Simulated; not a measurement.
# Amorphous Li3PO4: valence band and core levels, part 3 of 7

How wide do site differences make the core lines of amorphous Li3PO4?

DFT, PBE, plane-wave PAW, default files, scalar-relativistic.

So far. Step 3 (Dynamics at 2400 K): Beyond half the shortest lattice vector, 3.5 Å, g(r) counts periodic images.

### Step 4. Dynamics at 1320 K

A short run with the thermostat set to 1320 K, starting from rest and too brief to equilibrate, lets it settle further; the cutoff and mesh are cut down, since only a plausible structure is wanted.

File input.yaml:

```yaml
crystal:
  lattice:
    - [7.0445875926, 0.0, 0.0]
    - [0.0, 7.0445875926, 0.0]
    - [0.0, 0.0, 7.0445875926]
  atoms:
    - { symbol: Li, position: [0.6426793729, 0.7211245739, 0.7133535472] }
    - { symbol: Li, position: [0.3550504915, 0.5361153727, 0.6942440201] }
    - { symbol: Li, position: [0.1514171666, 0.7947578983, 1.0429698202] }
    - { symbol: Li, position: [0.2197112729, 0.234665952, 0.1353300776] }
    - { symbol: Li, position: [-0.0203999272, 0.5145770417, 0.5079442283] }
    - { symbol: Li, position: [0.5006278066, 0.9935709574, 0.3885546322] }
    - { symbol: Li, position: [0.8852508337, 0.7783701497, 0.2041543944] }
    - { symbol: Li, position: [-0.0356471065, 0.1965845272, 0.2320324319] }
    - { symbol: Li, position: [0.6108731821, 0.3274544111, 1.0040977636] }
    - { symbol: Li, position: [0.8814230146, 0.0044789595, 0.8959561234] }
    - { symbol: Li, position: [0.3100568238, 0.5853423088, 0.2036753662] }
    - { symbol: Li, position: [0.7553650853, 0.1829911977, 0.6794949603] }
    - { symbol: P, position: [0.5330796369, 0.404910668, 0.4473160986] }
    - { symbol: P, position: [0.4567753683, 0.9860328246, -0.053776557] }
    - { symbol: P, position: [0.137827582, 0.9182632542, 0.5643034412] }
    - { symbol: P, position: [0.9305793018, 0.4959478479, 0.9359833679] }
    - { symbol: O, position: [0.4238298892, 0.1949238147, -0.0157206274] }
    - { symbol: O, position: [0.7576989354, 0.7198814112, 0.4262582135] }
    - { symbol: O, position: [0.0546088299, 0.5500405805, 0.1234637949] }
    - { symbol: O, position: [0.6231102376, -0.0295705066, 0.7809859989] }
    - { symbol: O, position: [-0.034266962, 1.0102233911, 0.1160519291] }
    - { symbol: O, position: [0.3281462962, 0.5028511643, 0.4599490874] }
    - { symbol: O, position: [0.8574873473, 0.2838644325, -0.0602990889] }
    - { symbol: O, position: [0.2520679377, 0.9350252692, 0.7769558667] }
    - { symbol: O, position: [-0.0390272231, 0.0540996054, 0.5239632288] }
    - { symbol: O, position: [0.2644480992, -0.0894915952, 0.3896205105] }
    - { symbol: O, position: [0.5735667319, 0.3961681939, 0.6486793018] }
    - { symbol: O, position: [0.6521198475, 0.5993881798, 0.2967183432] }
    - { symbol: O, position: [0.7635462283, 0.62273308, 0.9660248856] }
    - { symbol: O, position: [0.588183756, 0.2457122642, 0.3041646505] }
    - { symbol: O, position: [0.0933487086, 0.4888969225, 0.7949078548] }
    - { symbol: O, position: [0.0750736924, 0.2864353543, 0.3839937158] }
kpoints:
  mp_grid: { grid: [1, 1, 1] }
scf:
  occupations: { method: fermi_dirac, width: 0.1 }
  n_extra_bands: 22
hamiltonian:
  xc: pbe
  pseudopotentials: { kind: paw }
output:
  forces: true
basis:
  ecutwfc: 320
md:
  timestep: 1.5
  n_steps: 120
  ensemble: nvt_langevin
  temperature: 1320
  seed: 1
```

Run with:

```console
$ dft run input.yaml --threads 3 --pin off --max-ram 8192MiB --backend cpu --events-out ev --progress --plain --runs-dir out
```

Numbers of over 12 decimals in the logs are rounded to 6 here.

Output:

```text
[...]
Crystal: 32 atoms, lattice volume = 349.596 Å³
Basis set: ecut = 320 eV, 4553 PW (Γ), exchange–correlation on 90×90×90 points (8 copies of the dense FFT grid, shifted against one another)
Bands: 98, of which v1, the nominal top of the filled ones, is band 76 counted from 1 (75 counted from 0)
Symmetry: 1 space group operations
k-points: 1
[...]
SCF iter   1: F=—  HF=-14564.781192 eV  |F-HF|=—  |Δ(HF+E_count)|=         —  Δρ=1.35e-2  dr2=3.28e-1  ethr=1.77e-3  ⟨swp⟩=7.0  Hψ=448  notcnv=0  defer=11
[...]
SCF iter  11: F=-14564.758694 eV  HF=-14564.758694 eV  |F-HF|=2.31e-9  |Δ(HF+E_count)|=  5.89e-10  Δρ=3.59e-6  dr2=2.77e-8  ethr=2.11e-11  ⟨swp⟩=4.0  Hψ=363  notcnv=0
SCF 1 converged in 11 iterations: F = -14564.758694 eV  dr2 = 2.77e-8
[...]
md step     0: t =     0.00 fs  T =     0.0 K  F+E_penalty+E_count = -14564.75869431 eV  E_kin = 0.000000 eV  (11 SCF iters)
[...]
SCF iter   8: F=-14564.971963 eV  HF=-14564.971963 eV  |F-HF|=6.02e-9  |Δ(HF+E_count)|=   8.57e-8  Δρ=3.39e-6  dr2=2.52e-8  ethr=2.11e-11  ⟨swp⟩=4.0  Hψ=366  notcnv=0
SCF 2 converged in 8 iterations: F = -14564.971963 eV  dr2 = 2.52e-8
md step     1: t =     1.50 fs  T =    91.7 K  F+E_penalty+E_count = -14564.97196321 eV  E_kin = 0.379268 eV  (8 SCF iters)
[...]
SCF iter  10: F=-14565.549633 eV  HF=-14565.549633 eV  |F-HF|=2.23e-9  |Δ(HF+E_count)|=   1.03e-8  Δρ=2.21e-6  dr2=7.25e-9  ethr=2.11e-11  ⟨swp⟩=5.0  Hψ=289  notcnv=0
SCF 3 converged in 10 iterations: F = -14565.549633 eV  dr2 = 7.25e-9
md step     2: t =     3.00 fs  T =   251.3 K  F+E_penalty+E_count = -14565.54963254 eV  E_kin = 1.039524 eV  (10 SCF iters)
[... from here on, the SCF cycles and remarks between the steps are left out ...]
md step     3: t =     4.50 fs  T =   481.4 K  F+E_penalty+E_count = -14566.35529645 eV  E_kin = 1.991272 eV  (10 SCF iters)
md step     4: t =     6.00 fs  T =   655.4 K  F+E_penalty+E_count = -14567.19665713 eV  E_kin = 2.710798 eV  (10 SCF iters)
md step     5: t =     7.50 fs  T =   826.8 K  F+E_penalty+E_count = -14567.93453159 eV  E_kin = 3.419720 eV  (9 SCF iters)
md step     6: t =     9.00 fs  T =   986.2 K  F+E_penalty+E_count = -14568.51695514 eV  E_kin = 4.079203 eV  (9 SCF iters)
md step     7: t =    10.50 fs  T =  1075.2 K  F+E_penalty+E_count = -14568.93290369 eV  E_kin = 4.447320 eV  (8 SCF iters)
md step     8: t =    12.00 fs  T =  1159.2 K  F+E_penalty+E_count = -14569.21182943 eV  E_kin = 4.794942 eV  (9 SCF iters)
md step     9: t =    13.50 fs  T =  1257.7 K  F+E_penalty+E_count = -14569.36185523 eV  E_kin = 5.202210 eV  (8 SCF iters)
md step    10: t =    15.00 fs  T =  1188.3 K  F+E_penalty+E_count = -14569.41221865 eV  E_kin = 4.915388 eV  (11 SCF iters)
md step    11: t =    16.50 fs  T =  1144.7 K  F+E_penalty+E_count = -14569.41278772 eV  E_kin = 4.734994 eV  (7 SCF iters)
md step    12: t =    18.00 fs  T =  1099.5 K  F+E_penalty+E_count = -14569.41319332 eV  E_kin = 4.548012 eV  (8 SCF iters)
md step    13: t =    19.50 fs  T =  1150.6 K  F+E_penalty+E_count = -14569.46580381 eV  E_kin = 4.759415 eV  (8 SCF iters)
md step    14: t =    21.00 fs  T =  1227.5 K  F+E_penalty+E_count = -14569.58622815 eV  E_kin = 5.077488 eV  (8 SCF iters)
md step    15: t =    22.50 fs  T =  1278.2 K  F+E_penalty+E_count = -14569.79906625 eV  E_kin = 5.286897 eV  (9 SCF iters)
md step    16: t =    24.00 fs  T =  1399.6 K  F+E_penalty+E_count = -14570.05794927 eV  E_kin = 5.789378 eV  (8 SCF iters)
md step    17: t =    25.50 fs  T =  1429.3 K  F+E_penalty+E_count = -14570.24466629 eV  E_kin = 5.911888 eV  (8 SCF iters)
md step    18: t =    27.00 fs  T =  1420.5 K  F+E_penalty+E_count = -14570.26936486 eV  E_kin = 5.875847 eV  (8 SCF iters)
md step    19: t =    28.50 fs  T =  1422.8 K  F+E_penalty+E_count = -14570.13074012 eV  E_kin = 5.885336 eV  (8 SCF iters)
md step    20: t =    30.00 fs  T =  1332.6 K  F+E_penalty+E_count = -14569.94518042 eV  E_kin = 5.512262 eV  (11 SCF iters)
md step    21: t =    31.50 fs  T =  1280.9 K  F+E_penalty+E_count = -14569.82107718 eV  E_kin = 5.298256 eV  (8 SCF iters)
md step    22: t =    33.00 fs  T =  1261.6 K  F+E_penalty+E_count = -14569.80585705 eV  E_kin = 5.218574 eV  (8 SCF iters)
md step    23: t =    34.50 fs  T =  1296.5 K  F+E_penalty+E_count = -14569.86694987 eV  E_kin = 5.362910 eV  (8 SCF iters)
md step    24: t =    36.00 fs  T =  1298.8 K  F+E_penalty+E_count = -14569.88959529 eV  E_kin = 5.372291 eV  (9 SCF iters)
md step    25: t =    37.50 fs  T =  1313.4 K  F+E_penalty+E_count = -14569.78306290 eV  E_kin = 5.432519 eV  (9 SCF iters)
md step    26: t =    39.00 fs  T =  1242.0 K  F+E_penalty+E_count = -14569.60191442 eV  E_kin = 5.137310 eV  (8 SCF iters)
md step    27: t =    40.50 fs  T =  1147.8 K  F+E_penalty+E_count = -14569.40347849 eV  E_kin = 4.747589 eV  (8 SCF iters)
md step    28: t =    42.00 fs  T =  1095.6 K  F+E_penalty+E_count = -14569.24450441 eV  E_kin = 4.531573 eV  (8 SCF iters)
md step    29: t =    43.50 fs  T =  1066.2 K  F+E_penalty+E_count = -14569.18555182 eV  E_kin = 4.410102 eV  (8 SCF iters)
md step    30: t =    45.00 fs  T =  1058.0 K  F+E_penalty+E_count = -14569.18969007 eV  E_kin = 4.376404 eV  (10 SCF iters)
md step    31: t =    46.50 fs  T =  1067.0 K  F+E_penalty+E_count = -14569.24712402 eV  E_kin = 4.413451 eV  (8 SCF iters)
md step    32: t =    48.00 fs  T =  1143.0 K  F+E_penalty+E_count = -14569.36357706 eV  E_kin = 4.727856 eV  (8 SCF iters)
md step    33: t =    49.50 fs  T =  1119.6 K  F+E_penalty+E_count = -14569.47584036 eV  E_kin = 4.631009 eV  (7 SCF iters)
md step    34: t =    51.00 fs  T =  1164.9 K  F+E_penalty+E_count = -14569.54242292 eV  E_kin = 4.818409 eV  (7 SCF iters)
md step    35: t =    52.50 fs  T =  1216.4 K  F+E_penalty+E_count = -14569.53348560 eV  E_kin = 5.031338 eV  (8 SCF iters)
md step    36: t =    54.00 fs  T =  1173.3 K  F+E_penalty+E_count = -14569.40529979 eV  E_kin = 4.853146 eV  (7 SCF iters)
md step    37: t =    55.50 fs  T =  1121.4 K  F+E_penalty+E_count = -14569.19339061 eV  E_kin = 4.638586 eV  (8 SCF iters)
md step    38: t =    57.00 fs  T =  1127.8 K  F+E_penalty+E_count = -14568.94849175 eV  E_kin = 4.665016 eV  (8 SCF iters)
md step    39: t =    58.50 fs  T =  1139.7 K  F+E_penalty+E_count = -14568.70742785 eV  E_kin = 4.714020 eV  (7 SCF iters)
[...]
md step    55: t =    82.50 fs  T =  1181.9 K  F+E_penalty+E_count = -14569.63121934 eV  E_kin = 4.888704 eV  (8 SCF iters)
md step    56: t =    84.00 fs  T =  1251.8 K  F+E_penalty+E_count = -14569.86071272 eV  E_kin = 5.177745 eV  (8 SCF iters)
md step    57: t =    85.50 fs  T =  1324.9 K  F+E_penalty+E_count = -14570.08709282 eV  E_kin = 5.480201 eV  (8 SCF iters)
md step    58: t =    87.00 fs  T =  1397.2 K  F+E_penalty+E_count = -14570.23432895 eV  E_kin = 5.779127 eV  (8 SCF iters)
md step    59: t =    88.50 fs  T =  1230.3 K  F+E_penalty+E_count = -14570.25640176 eV  E_kin = 5.088946 eV  (8 SCF iters)
md step    60: t =    90.00 fs  T =  1205.4 K  F+E_penalty+E_count = -14570.19520470 eV  E_kin = 4.985984 eV  (10 SCF iters)
md step    61: t =    91.50 fs  T =  1186.2 K  F+E_penalty+E_count = -14570.08426372 eV  E_kin = 4.906398 eV  (8 SCF iters)
md step    62: t =    93.00 fs  T =  1143.4 K  F+E_penalty+E_count = -14569.96405853 eV  E_kin = 4.729608 eV  (8 SCF iters)
md step    63: t =    94.50 fs  T =  1156.7 K  F+E_penalty+E_count = -14569.89807203 eV  E_kin = 4.784524 eV  (8 SCF iters)
md step    64: t =    96.00 fs  T =  1186.6 K  F+E_penalty+E_count = -14569.87106561 eV  E_kin = 4.908229 eV  (8 SCF iters)
md step    65: t =    97.50 fs  T =  1107.7 K  F+E_penalty+E_count = -14569.82598024 eV  E_kin = 4.581762 eV  (8 SCF iters)
SCF iter   1: F=—  HF=-14569.756568 eV  |F-HF|=—  |Δ(HF+E_count)|=         —  Δρ=9.67e-4  dr2=1.32e-3  ethr=6.68e-6  ⟨swp⟩=6.0  Hψ=290  notcnv=0  defer=16
[...]
SCF iter   8: F=-14569.757073 eV  HF=-14569.757073 eV  |F-HF|=2.40e-9  |Δ(HF+E_count)|=   1.43e-9  Δρ=1.05e-6  dr2=3.19e-9  ethr=2.11e-11  ⟨swp⟩=5.0  Hψ=291  notcnv=0
SCF 67 converged in 8 iterations: F = -14569.757073 eV  dr2 = 3.19e-9
md step    66: t =    99.00 fs  T =  1062.6 K  F+E_penalty+E_count = -14569.75707279 eV  E_kin = 4.395451 eV  (8 SCF iters)
SCF iter   1: F=—  HF=-14569.692392 eV  |F-HF|=—  |Δ(HF+E_count)|=         —  Δρ=7.99e-4  dr2=1.09e-3  ethr=8.66e-6  ⟨swp⟩=5.0  Hψ=261  notcnv=0  defer=16
[...]
```

It took 1.9 min on 3 threads of Intel Xeon at 2.80GHz (Skylake/Cascade Lake), shared host; peak memory 0.42 GiB; 4.3 min of CPU time.

Rows from the run:

```csv
time (fs),T (K),potential (meV/atom)
0.0,0,0.0
12.0,1159,-139.2
24.0,1400,-165.6
36.0,1299,-160.3
48.0,1143,-143.9
60.0,1048,-118.4
72.0,1061,-120.4
84.0,1252,-159.4
96.0,1187,-159.8
108.0,1021,-164.8
120.0,1116,-159.5
132.0,950,-139.0
144.0,1145,-151.0
156.0,1234,-144.0
168.0,1055,-132.0
180.0,1159,-146.1
```

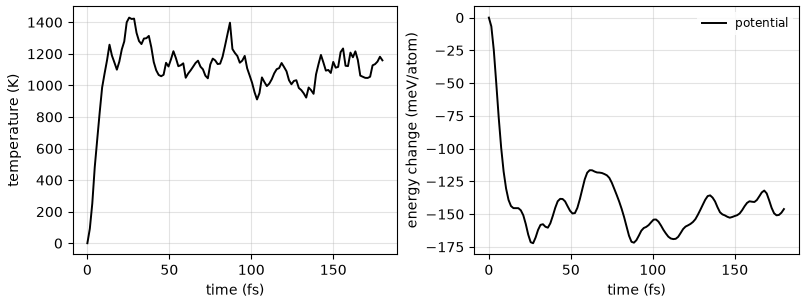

Temperature and energies against time.

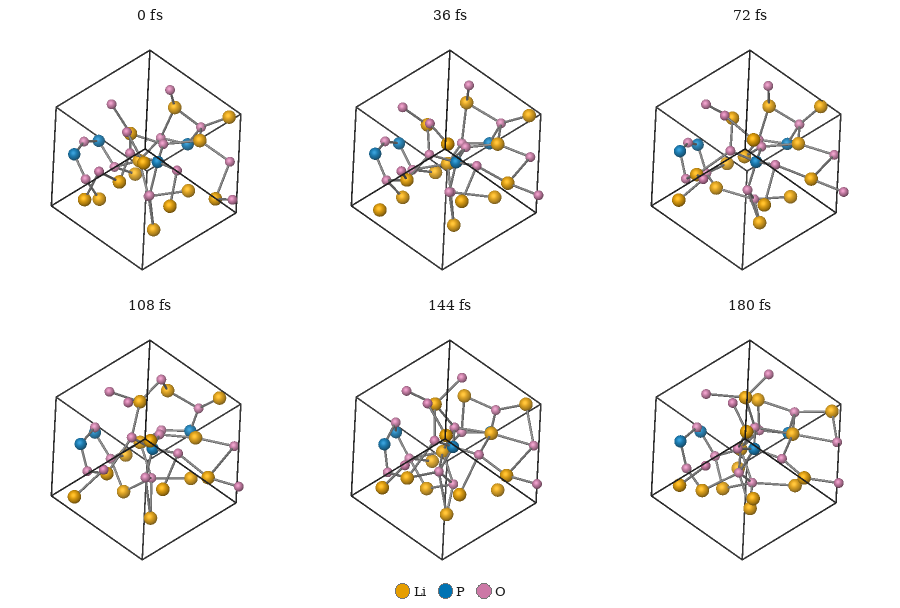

6 frames of the run. Bonds to atoms that aren't drawn are left out.

Mean square displacement at the end: Li 1.4 Å², P 0.12 Å², O 0.43 Å².

Positions (Å) and forces (eV/Å) at 180.0 fs:

```xyz
32
Lattice="7.045 0.000 0.000 0.000 7.045 0.000 0.000 0.000 7.045" Properties=species:S:1:pos:R:3:forces:R:3 pbc="T T T"
Li    4.416    4.870    4.942    0.232   -0.390    0.281
Li    1.896    2.083    5.383   -0.532    0.431   -0.091
Li    0.532    5.454    7.232    0.780   -0.496    0.129
Li    1.168    1.120    1.912    0.326   -0.666   -0.546
Li    0.171    3.410    3.312   -0.018   -0.064    0.003
Li    5.029    6.734    3.602    0.148    0.168    0.130
Li    5.392    4.926    1.371    0.907    1.272    0.106
Li   -1.449    1.062    1.455    0.845   -0.289   -0.495
Li    3.990    3.273    7.258   -0.449   -0.629   -0.479
Li    6.702    0.305    6.482   -0.270    0.535    0.010
Li    2.782    5.994    1.575   -0.074   -0.333    0.282
Li    5.333    1.843    4.862   -0.019    0.028   -0.165
P     3.498    2.865    3.209    4.620    0.342    1.496
P     3.017    6.588   -0.769    0.400   -0.542    2.569
P     0.907    5.939    3.837    3.887    0.451   -0.189
P     6.492    3.369    6.568    3.129    2.508   -1.025
O     2.407    0.900   -0.360   -0.312    1.348   -0.050
O     5.391    4.861    3.172    1.326    0.131    1.099
O     0.602    3.574    0.535   -1.116    0.449    0.051
O     4.291   -0.350    5.415    1.107    1.082   -1.561
O    -0.167    6.732    1.126   -0.735    0.200   -0.104
O     2.266    2.864    2.426   -2.140   -0.261   -0.640
O     5.697    2.157   -0.199   -2.250   -4.703    0.637
O     1.948    5.785    5.429   -2.461   -1.335   -1.026
O     0.016    0.159    4.424   -0.817    1.157   -0.263
O     2.137   -0.414    3.111   -1.364   -0.408   -0.169
O     3.528    2.936    4.798   -0.031   -0.317   -2.019
O     4.033    4.518    2.808   -1.960   -1.685   -1.008
O     5.364    4.476    6.668    0.616    0.147   -0.333
O     4.674    1.896    2.707   -2.434    1.568    1.525
O     0.086    3.277    5.151   -0.601   -0.173    0.708
O     0.174    1.270    3.407   -0.740    0.472    1.138
```

The pair distribution g(r) has structure finer than the step of the table below, so its rows give means over 0.5 Å, whole bins alone (the curve runs from 0.0308 to 4.90 Å). Peaks (Å: height): O–O 1.51: 1.74, 2.56: 3.70, 3.05: 2.23, 3.30: 1.62; O–Li 1.94: 2.96, 2.13: 2.53, 2.31: 2.86, 4.16: 1.68; O–P 1.57: 16.8, 3.98: 3.18; Li–Li 2.43: 2.25, 3.05: 3.28, 3.48: 1.49, 4.47: 1.88; Li–P 2.56: 4.67, 2.87: 3.15, 3.05: 2.65, 3.61: 2.53.

From the last frames. Pair distribution g(r) against r; means over each step:

```csv
r (Å),O–O,O–Li,O–P,Li–Li,Li–P
1.0,0,0,0,0,0
1.5,0.378,0.377,4.49,0,0
2.0,0,1.97,0.331,0.0299,0
2.5,1.44,1.04,0.172,1.39,1.47
3.0,1.09,0.892,0.470,1.31,1.72
3.5,1.07,0.911,0.783,0.928,1.69
4.0,0.989,1.03,1.59,0.848,0.929
4.5,0.764,1.14,1.29,0.802,0.368
```

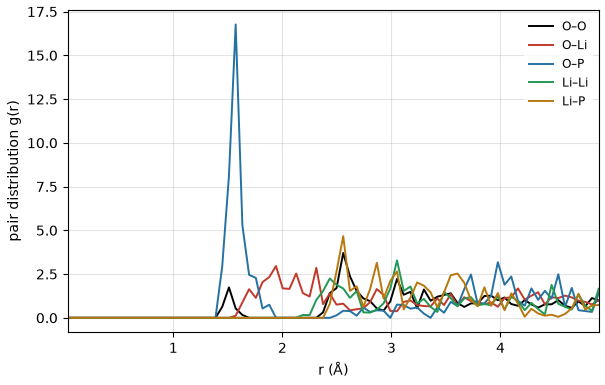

Pair distribution g(r) against r.

Beyond half the shortest lattice vector, 3.5 Å, g(r) counts periodic images.

This step gave:

```yaml
free_energy: -14569.4352 eV
energy_at_zero_smearing: -14569.4351 eV
fermi_energy: 5.303 eV
gap_by_band_count: 1.955 eV
```

(Part 3 of 7 ends here.)

[Logs are printed without paths, hosts, clocks, repeated set-up lines and the standing remarks that a program may print on its own settings, such as how far it seeks lower states.]

[Hosts, paths, dates, database ids (printed as entryN), source tags and the programs' standing remarks are cut or masked in the printed files.]

[Maps of the electrostatic potential energy from the program leave out the sawtooth potential of an applied field or a dipole correction, so their vacuum need not be flat; work functions include it.]
